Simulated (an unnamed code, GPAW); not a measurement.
**Ballistic transport through a Ru chain with one N atom in line, from relaxation to T(E)**

Aim: the conductance of a Ru chain with one N atom in line after relaxation, and whether geometry, basis or functional moves it most.

Program: GPAW 26.7.0 and the unnamed code. Level of theory: unnamed-code plane waves; relaxation of the junction with the lead ends held, in the first sound run; inputs show where later runs differ. Results are calculated unless marked as measured.

## Step 1: The structure

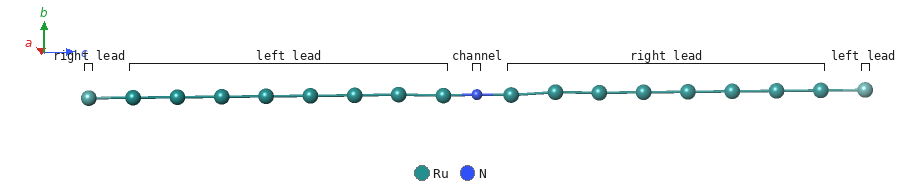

Start, viewed from the side, with the c axis across the page; ruthenium teal, nitrogen blue. Some periodic images of atoms are drawn too.

The cell holds 17 atoms: 16 Ru and 1 N. Cell: a = 9.000 Å, b = 9.000 Å, c = 37.169 Å, α = 90.0°, β = 90.0°, γ = 90.0°. Regions: left lead, 8 atoms (8 Ru); channel, 1 atom (1 N); right lead, 8 atoms (8 Ru). Vacuum lies along a and b. The structure is stacked along c, and the current runs across the ab planes.

## Step 2: Relaxation

Transmission follows bond lengths closely, so the atoms between the held lead ends are relaxed first, from a slightly shaken start that lets symmetry break.

input.yaml reads:

```yaml
crystal:
  lattice:
    - [9.0, 0.0, 0.0]
    - [0.0, 9.0, 0.0]
    - [0.0, 0.0, 37.1688]
  atoms:
    - { symbol: Ru, position: [0.5, 0.5, 0.030267321] }
    - { symbol: Ru, position: [0.5, 0.5, 0.0908019629] }
    - { symbol: Ru, position: [0.5, 0.5, 0.1513366049] }
    - { symbol: Ru, position: [0.5, 0.5, 0.2118712469] }
    - { symbol: Ru, position: [0.5, 0.5, 0.2724058888] }
    - { symbol: Ru, position: [0.5, 0.5, 0.3329405308] }
    - { symbol: Ru, position: [0.5036708748, 0.5011281043, 0.3930393463] }
    - { symbol: Ru, position: [0.4957991938, 0.4936845958, 0.4540248582] }
    - { symbol: "N", position: [0.4972981097, 0.4970928135, 0.4998208421] }
    - { symbol: Ru, position: [0.4998271799, 0.4924107239, 0.5467368976] }
    - { symbol: Ru, position: [0.493243848, 0.506198747, 0.6070014917] }
    - { symbol: Ru, position: [0.5, 0.5, 0.6670594692] }
    - { symbol: Ru, position: [0.5, 0.5, 0.7275941112] }
    - { symbol: Ru, position: [0.5, 0.5, 0.7881287531] }
    - { symbol: Ru, position: [0.5, 0.5, 0.8486633951] }
    - { symbol: Ru, position: [0.5, 0.5, 0.9091980371] }
    - { symbol: Ru, position: [0.5, 0.5, 0.969732679] }
kpoints:
  mp_grid: { grid: [1, 1, 2] }
hamiltonian:
  xc: pbe
scf:
  occupations: { method: fermi_dirac, width: 0.1 }
relax:
  f_tol: 0.03
  max_steps: 80
  constraints: [{ sites: [0, 1, 2, 3, 4, 5, 11, 12, 13, 14, 15, 16] }]
```

Launch:

```console
$ dft run input.yaml --threads 4 --pin off --max-ram 8192MiB --backend cpu --events-out ev --progress --plain --runs-dir out
```

Numbers of over 12 decimals in the logs are rounded to 6 here.

What it wrote:

```text
Engine: dft, x86_64-unknown-linux-gnu
Pseudopotentials: kind: paw
Pseudopotential: Ru, paw, valence charge 16, recommended cutoff 420 eV (normal), Ru.paw
Pseudopotential: N, paw, valence charge 5, recommended cutoff 420 eV (normal), N.paw
Functional definition: PBE
  parameter kappa = 0.804
  parameter beta = 0.066725
  exchange = pbe_x(kappa = kappa, mu = beta*pi^2/3)
  correlation = pbe_c(beta = beta)
Crystal: 17 atoms, lattice volume = 3010.673 Å³
Basis set: ecut = 420 eV, 58817 PW (Γ), exchange–correlation on 128×128×500 points (8 copies of the dense FFT grid, shifted against one another)
Bands: 157, of which v1, the nominal top of the filled ones, is band 131 counted from 1 (130 counted from 0)
Symmetry: 1 space group operations
Space group: P1 (ITA 1), of the structure as read, at distance tolerance 1.4e-4 Å
k-points: 2
Non-local potential: Ru, projectors of the file, l = 0: 3, l = 1: 2, l = 2: 2, l = 3: 1
Non-local potential: N, projectors of the file, l = 0: 2, l = 1: 2, l = 2: 1
PAW form: soft (Blöchl's): semilocal exchange-correlation on the pseudo side does not see the compensation charge
PAW one-centre angular grid: Ru, 590 points (default); XC on 64 Gauss nodes
PAW one-centre angular grid: N, 110 points (default); XC on 64 Gauss nodes
Initial density: superposition of atomic densities (neutral atoms: chi_scale 0, normalization atom), corrected by the library's trained network
Initial wavefunctions: pseudopotential atomic-orbital guess
Functional: x = pbe(κ = 0.804, μ = 0.219515), c = pbe(β = 0.066725)
SCF iter   1: F=—  HF=-94377.475617 eV  |F-HF|=—  |Δ(HF+E_count)|=         —  Δρ=5.85e-3  dr2=9.11e-1  ethr=1.77e-3  ⟨swp⟩=6.5  Hψ=1106  notcnv=0
preconditioner: auto → LDOS  [metal: Δε(μ)=0.002 eV  Ē_g=2.965 eV  σ=0.100 eV  W_gap=0.01  n_scr=312 (ndim 8)  ℏωp=7.8 eV  f_vac=0.745  D(μ)=55.23/eV (n_scr^D=312)  β→1.0]
SCF iter   2: F=—  HF=-94377.602807 eV  |F-HF|=—  |Δ(HF+E_count)|=   1.27e-1  Δρ=4.05e-3  dr2=4.99e-1  ethr=3.49e-4  ⟨swp⟩=4.0  Hψ=678  notcnv=0
SCF iter   3: F=—  HF=-94377.532644 eV  |F-HF|=—  |Δ(HF+E_count)|=   7.02e-2  Δρ=9.41e-4  dr2=2.56e-2  ethr=1.91e-4  ⟨swp⟩=2.0  Hψ=498  notcnv=0
SCF iter   4: F=—  HF=-94377.532272 eV  |F-HF|=—  |Δ(HF+E_count)|=   3.72e-4  Δρ=3.25e-4  dr2=5.97e-3  ethr=9.82e-6  ⟨swp⟩=2.0  Hψ=543  notcnv=0
SCF iter   5: F=—  HF=-94377.533062 eV  |F-HF|=—  |Δ(HF+E_count)|=   7.90e-4  Δρ=1.69e-4  dr2=1.67e-3  ethr=2.29e-6  ⟨swp⟩=2.0  Hψ=405  notcnv=0
SCF iter   6: F=—  HF=-94377.533162 eV  |F-HF|=—  |Δ(HF+E_count)|=   9.94e-5  Δρ=6.20e-5  dr2=2.16e-4  ethr=6.41e-7  ⟨swp⟩=2.0  Hψ=336  notcnv=0
SCF iter   7: F=—  HF=-94377.533251 eV  |F-HF|=—  |Δ(HF+E_count)|=   8.98e-5  Δρ=2.62e-5  dr2=4.18e-5  ethr=8.28e-8  ⟨swp⟩=2.0  Hψ=547  notcnv=0
SCF iter   8: F=-94377.533278 eV  HF=-94377.533279 eV  |F-HF|=7.38e-7  |Δ(HF+E_count)|=   2.77e-5  Δρ=8.11e-6  dr2=3.63e-6  ethr=8.62e-9  ⟨swp⟩=4.0  Hψ=963  notcnv=0
SCF 1 converged in 8 iterations: F = -94377.533278 eV  dr2 = 3.63e-6
  greatest PAW one-centre occupation: 1.000 electrons in one spin orbital (limit 2), on the Ru atom at site 6 (counted from 0), in its partial waves of l = 0
relax step   1: F+E_penalty+E_count = -94377.53327836 eV  Δ(F+E_penalty+E_count) = +0.000e0 eV  max|allowed force component| = 2.999e0 eV/Å  Δτ_max = 0.0000 Å  (8 SCF iters, dr2 threshold 2.25e-5 eV, accepted)
Initial density: handed on by an earlier stage of this run
Initial wavefunctions: those handed on with the density
iter 1 solved again at ethr=6.25e-5 eV; its pass at ethr=3.10e-3 eV (dr2=1.63e-1 eV) is discarded
SCF iter   1: F=—  HF=-94377.736577 eV  |F-HF|=—  |Δ(HF+E_count)|=         —  Δρ=2.51e-3  dr2=1.49e-1  ethr=6.25e-5  ⟨swp⟩=2.0  Hψ=958  notcnv=0
preconditioner: auto → LDOS  [metal: Δε(μ)=0.023 eV  Ē_g=2.949 eV  σ=0.100 eV  W_gap=0.06  n_scr=312 (ndim 8)  ℏωp=7.8 eV  f_vac=0.756  D(μ)=56.03/eV (n_scr^D=328)  β→1.0]
SCF iter   2: F=—  HF=-94377.725778 eV  |F-HF|=—  |Δ(HF+E_count)|=   1.08e-2  Δρ=1.17e-3  dr2=3.94e-2  ethr=5.71e-5  ⟨swp⟩=2.0  Hψ=587  notcnv=0
SCF iter   3: F=—  HF=-94377.718943 eV  |F-HF|=—  |Δ(HF+E_count)|=   6.83e-3  Δρ=4.13e-4  dr2=8.52e-3  ethr=1.51e-5  ⟨swp⟩=2.0  Hψ=545  notcnv=0
SCF iter   4: F=—  HF=-94377.718114 eV  |F-HF|=—  |Δ(HF+E_count)|=   8.29e-4  Δρ=1.34e-4  dr2=1.43e-3  ethr=3.27e-6  ⟨swp⟩=2.0  Hψ=447  notcnv=0
SCF iter   5: F=—  HF=-94377.718085 eV  |F-HF|=—  |Δ(HF+E_count)|=   2.96e-5  Δρ=6.42e-5  dr2=2.11e-4  ethr=5.47e-7  ⟨swp⟩=2.0  Hψ=447  notcnv=0
SCF iter   6: F=-94377.718112 eV  HF=-94377.718117 eV  |F-HF|=5.62e-6  |Δ(HF+E_count)|=   3.29e-5  Δρ=2.81e-5  dr2=4.73e-5  ethr=3.83e-8  ⟨swp⟩=3.0  Hψ=1105  notcnv=0
SCF 2 converged in 6 iterations: F = -94377.718112 eV  dr2 = 4.73e-5
relax step   2: F+E_penalty+E_count = -94377.71811187 eV  Δ(F+E_penalty+E_count) = -1.848e-1 eV  max|allowed force component| = 1.592e0 eV/Å  Δτ_max = 0.0755 Å  (6 SCF iters, dr2 threshold 1.00e-4 eV, accepted)
iter 1 solved again at ethr=3.16e-4 eV; its pass at ethr=3.10e-3 eV (dr2=8.26e-1 eV) is discarded
SCF iter   1: F=—  HF=-94378.117998 eV  |F-HF|=—  |Δ(HF+E_count)|=         —  Δρ=5.74e-3  dr2=7.01e-1  ethr=3.16e-4  ⟨swp⟩=1.0  Hψ=1044  notcnv=0
preconditioner: auto → LDOS  [metal: Δε(μ)=0.043 eV  Ē_g=2.921 eV  σ=0.100 eV  W_gap=0.11  n_scr=312 (ndim 8)  ℏωp=7.8 eV  f_vac=0.756  D(μ)=54.99/eV (n_scr^D=312)  β→1.0]
SCF iter   2: F=—  HF=-94378.046859 eV  |F-HF|=—  |Δ(HF+E_count)|=   7.11e-2  Δρ=3.08e-3  dr2=2.18e-1  ethr=2.68e-4  ⟨swp⟩=2.0  Hψ=605  notcnv=0
SCF iter   3: F=—  HF=-94377.994397 eV  |F-HF|=—  |Δ(HF+E_count)|=   5.25e-2  Δρ=7.91e-4  dr2=2.83e-2  ethr=8.33e-5  ⟨swp⟩=2.0  Hψ=586  notcnv=0
SCF iter   4: F=—  HF=-94377.992577 eV  |F-HF|=—  |Δ(HF+E_count)|=   1.82e-3  Δρ=2.78e-4  dr2=4.16e-3  ethr=1.08e-5  ⟨swp⟩=2.0  Hψ=464  notcnv=0
SCF iter   5: F=—  HF=-94377.992220 eV  |F-HF|=—  |Δ(HF+E_count)|=   3.56e-4  Δρ=1.06e-4  dr2=5.66e-4  ethr=1.59e-6  ⟨swp⟩=2.0  Hψ=580  notcnv=0
SCF iter   6: F=—  HF=-94377.992346 eV  |F-HF|=—  |Δ(HF+E_count)|=   1.26e-4  Δρ=4.58e-5  dr2=1.16e-4  ethr=2.17e-7  ⟨swp⟩=2.0  Hψ=431  notcnv=0
SCF iter   7: F=-94377.992428 eV  HF=-94377.992427 eV  |F-HF|=1.17e-6  |Δ(HF+E_count)|=   8.10e-5  Δρ=1.74e-5  dr2=1.35e-5  ethr=3.83e-8  ⟨swp⟩=3.0  Hψ=994  notcnv=0
SCF 3 converged in 7 iterations: F = -94377.992428 eV  dr2 = 1.35e-5
  greatest PAW one-centre occupation: 0.999 electrons in one spin orbital (limit 2), on the Ru atom at site 6 (counted from 0), in its partial waves of l = 0
relax step   3: F+E_penalty+E_count = -94377.99242810 eV  Δ(F+E_penalty+E_count) = -2.743e-1 eV  max|allowed force component| = 7.097e-1 eV/Å  Δτ_max = 0.1970 Å  (7 SCF iters, dr2 threshold 1.00e-4 eV, accepted)
[...]
relax step   4: F+E_penalty+E_count = -94378.14377450 eV  Δ(F+E_penalty+E_count) = -1.513e-1 eV  max|allowed force component| = 1.160e0 eV/Å  Δτ_max = 0.1950 Å  (7 SCF iters, dr2 threshold 1.00e-4 eV, accepted)
[...]
relax step   5: F+E_penalty+E_count = -94378.25276580 eV  Δ(F+E_penalty+E_count) = -1.090e-1 eV  max|allowed force component| = 5.841e-1 eV/Å  Δτ_max = 0.1998 Å  (6 SCF iters, dr2 threshold 1.00e-4 eV, accepted)
[...]
relax step   6: F+E_penalty+E_count = -94378.28514480 eV  Δ(F+E_penalty+E_count) = -3.238e-2 eV  max|allowed force component| = 1.872e-1 eV/Å  Δτ_max = 0.1374 Å  (6 SCF iters, dr2 threshold 8.64e-5 eV, accepted)
[...]
relax step   7: F+E_penalty+E_count = -94378.29059683 eV  Δ(F+E_penalty+E_count) = -5.452e-3 eV  max|allowed force component| = 3.185e-2 eV/Å  Δτ_max = 0.1213 Å  (7 SCF iters, dr2 threshold 3.60e-6 eV, accepted)
SCF iter   1: F=—  HF=-94378.291852 eV  |F-HF|=—  |Δ(HF+E_count)|=         —  Δρ=6.44e-4  dr2=7.64e-3  ethr=2.70e-5  ⟨swp⟩=2.0  Hψ=564  notcnv=0
preconditioner: auto → LDOS  [metal: Δε(μ)=0.038 eV  Ē_g=2.849 eV  σ=0.100 eV  W_gap=0.09  n_scr=312 (ndim 8)  ℏωp=7.8 eV  f_vac=0.755  D(μ)=53.02/eV (n_scr^D=304)  β→1.0]
SCF iter   2: F=—  HF=-94378.291097 eV  |F-HF|=—  |Δ(HF+E_count)|=   7.55e-4  Δρ=3.35e-4  dr2=2.13e-3  ethr=2.93e-6  ⟨swp⟩=2.0  Hψ=621  notcnv=0
SCF iter   3: F=—  HF=-94378.290574 eV  |F-HF|=—  |Δ(HF+E_count)|=   5.23e-4  Δρ=8.75e-5  dr2=2.51e-4  ethr=8.15e-7  ⟨swp⟩=2.0  Hψ=541  notcnv=0
SCF iter   4: F=—  HF=-94378.290571 eV  |F-HF|=—  |Δ(HF+E_count)|=   2.32e-6  Δρ=2.20e-5  dr2=2.12e-5  ethr=9.60e-8  ⟨swp⟩=2.0  Hψ=446  notcnv=0
SCF iter   5: F=—  HF=-94378.291116 eV  |F-HF|=—  |Δ(HF+E_count)|=   5.45e-4  Δρ=8.08e-6  dr2=3.25e-6  ethr=8.10e-9  ⟨swp⟩=3.0  Hψ=461  notcnv=0
SCF iter   6: F=—  HF=-94378.291117 eV  |F-HF|=—  |Δ(HF+E_count)|=   9.82e-7  Δρ=3.09e-6  dr2=3.10e-7  ethr=1.25e-9  ⟨swp⟩=2.0  Hψ=448  notcnv=0
SCF iter   7: F=-94378.291117 eV  HF=-94378.291117 eV  |F-HF|=5.06e-9  |Δ(HF+E_count)|=   1.32e-7  Δρ=9.14e-7  dr2=3.40e-8  ethr=3.83e-11  ⟨swp⟩=4.0  Hψ=1021  notcnv=0
SCF 8 converged in 7 iterations: F = -94378.291117 eV  dr2 = 3.40e-8
relax step   8: F+E_penalty+E_count = -94378.29111715 eV  Δ(F+E_penalty+E_count) = -5.203e-4 eV  max|allowed force component| = 3.349e-3 eV/Å  Δτ_max = 0.0320 Å  (7 SCF iters, accepted)
SCF converged after 7 iterations
Free energy (F): -94378.291117 eV
Harris-Foulkes:  -94378.291117 eV  (|F-HF|=5.06e-9)
Internal energy: -94376.583696 eV  (E = F + TS)
E sigma→0 (E₀):  -94377.437407 eV
Entropy (-TS):   -1.707421 eV (-100.437 meV/atom)
Fermi energy:    -2.938884 eV
--- Per-component energies (eV) ---
  E_band       = -7387.391047
  E_kinetic    = 8351.934668
  E_local      = -83257.793742  (includes V_loc(G=0)·N_el)
  E_nonlocal   = 5618.238687
  E_hartree    = 34662.071587
  E_xc         = -3038.098091
  E_vxc        = -3804.015768  (∫ρ·V_xc dr)
  E_paw        = -55533.247978  (= ΣΔE_a)
  E_vpaw       = -3619.897743  (= ΣTr[D̂ρ^β])
  E_aug_tail   = -0.002698  (compensation charges beyond the density's cutoff)
  E_ewald      = -1179.686130
  E_smearing   = -1.707421  (= −TS)
  E_closure    = -0.000000  (closes the sum)
  Σ components = -94378.291117   (vs F -94378.291117, Δ=0.00e0)
--- Forces (eV/Å), atoms counted from 1 ---
  atom   1  Ru     0.00501341    -0.00170119     0.18570868
  atom   2  Ru    -0.02010834     0.00678193    -0.06484475
  atom   3  Ru     0.00438112    -0.00178712    -0.03118387
  atom   4  Ru     0.02943186    -0.00916655    -0.00817736
  atom   5  Ru     0.11450727    -0.03773722     0.24522313
  atom   6  Ru    -0.18098870     0.06045916     0.70450569
  atom   7  Ru     0.00034401    -0.00230431    -0.00305199
  atom   8  Ru    -0.00267582     0.00206020     0.00217054
  atom   9  N      0.00334852    -0.00039785     0.00313294
  atom  10  Ru    -0.00281297     0.00006849    -0.00095272
  atom  11  Ru     0.00071176     0.00055448     0.00146340
  atom  12  Ru     0.18072001    -0.06180914    -0.70719470
  atom  13  Ru    -0.11346334     0.03844447    -0.24530427
  atom  14  Ru    -0.02871674     0.01024234     0.00803283
  atom  15  Ru    -0.00485122     0.00136538     0.03163503
  atom  16  Ru     0.02017832    -0.00673911     0.06413551
  atom  17  Ru    -0.00499355     0.00168506    -0.18536645
  max |Σ_I F_I| component: 6.83e-5 eV/Å
--- Relaxed structure (8 steps of the walk, 8 accepted, 0 SCFs on fresh bases) ---
  F+E_penalty+E_count = -94378.29111715 eV   max|allowed force component| = 3.349e-3 eV/Å
  atoms:
    - { symbol: Ru, position: [0.5, 0.5, 0.030267] }
    - { symbol: Ru, position: [0.5, 0.5, 0.090802] }
    - { symbol: Ru, position: [0.5, 0.5, 0.151337] }
    - { symbol: Ru, position: [0.5, 0.5, 0.2118712469] }
    - { symbol: Ru, position: [0.5, 0.5, 0.272406] }
    - { symbol: Ru, position: [0.5, 0.5, 0.332941] }
    - { symbol: Ru, position: [0.548936, 0.484134, 0.394215] }
    - { symbol: Ru, position: [0.460290, 0.513048, 0.451610] }
    - { symbol: N, position: [0.500090, 0.500026, 0.499987] }
    - { symbol: Ru, position: [0.539886, 0.486296, 0.548349] }
    - { symbol: Ru, position: [0.451655, 0.516615, 0.605762] }
    - { symbol: Ru, position: [0.5, 0.5, 0.667059] }
    - { symbol: Ru, position: [0.5, 0.5, 0.727594] }
    - { symbol: Ru, position: [0.5, 0.5, 0.788129] }
    - { symbol: Ru, position: [0.5, 0.5, 0.848663] }
    - { symbol: Ru, position: [0.5, 0.5, 0.909198] }
    - { symbol: Ru, position: [0.5, 0.5, 0.969732679] }
```

Run time: 53 s. Hardware: 4 threads of Intel Xeon 6975P-C (Granite Rapids), shared host; peak memory 4.3 GiB.

This run has no spin polarisation although its electron count is odd.

The steps of the relaxation:

```csv
step,energy less that of the first step (eV),largest force component (eV/Å)
1,0.0000,2.9994
2,-0.1848,1.5916
3,-0.4591,0.7097
4,-0.6105,1.1604
5,-0.7195,0.5841
6,-0.7519,0.1872
7,-0.7573,0.0319
8,-0.7578,0.0033
```

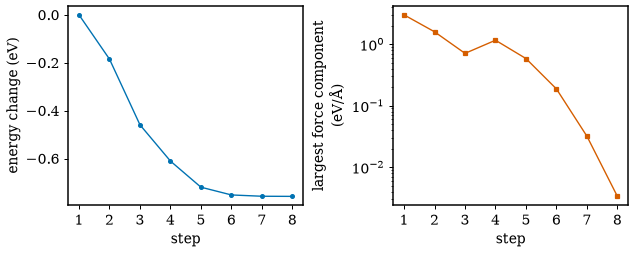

Energy and largest force along the relaxation.

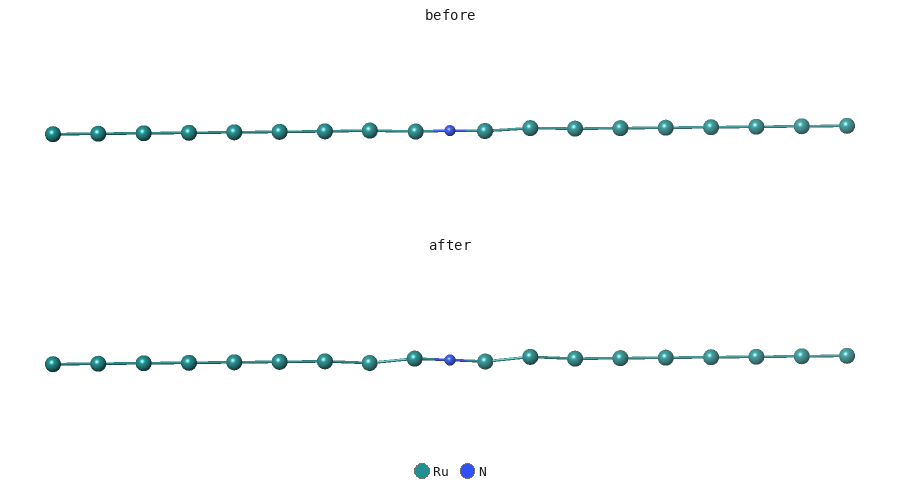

Before and after, at one scale.

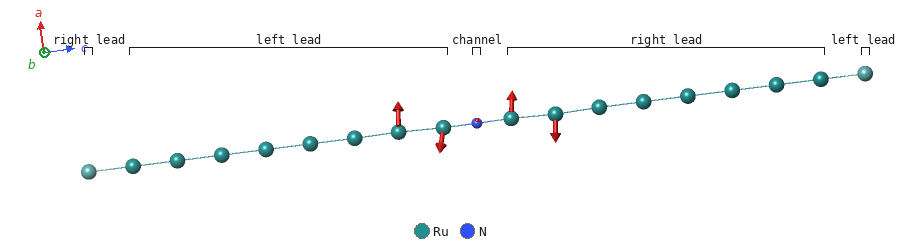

Displacements in the relaxation, exaggerated; the longest in the cell stands for 0.44 Å. Some periodic images of atoms are drawn too.

The atoms that moved most (Å):

```csv
atom,dx,dy,dz,length
Ru7,0.407,-0.153,0.044,0.437
Ru11,-0.374,0.094,-0.046,0.389
Ru8,-0.320,0.174,-0.090,0.375
Ru10,0.361,-0.055,0.060,0.370
N9,0.025,0.026,0.006,0.037
```

This step gave:

| Property | Result |
| --- | --- |
| free energy | -94378.2911 eV |
| smearing term TS | 1.707 eV |
| symmetry operations | 1 |

The relaxation lowered the energy of the cell by 0.758 eV.

[end of part 1 of 3]

[Logs are printed without paths, hosts, clocks, repeated set-up lines and the standing remarks that a program may print on its own settings, such as how far it seeks lower states.]

[Hosts, paths, dates, database ids (printed as entryN), source tags and the programs' standing remarks are cut or masked in the printed files.]
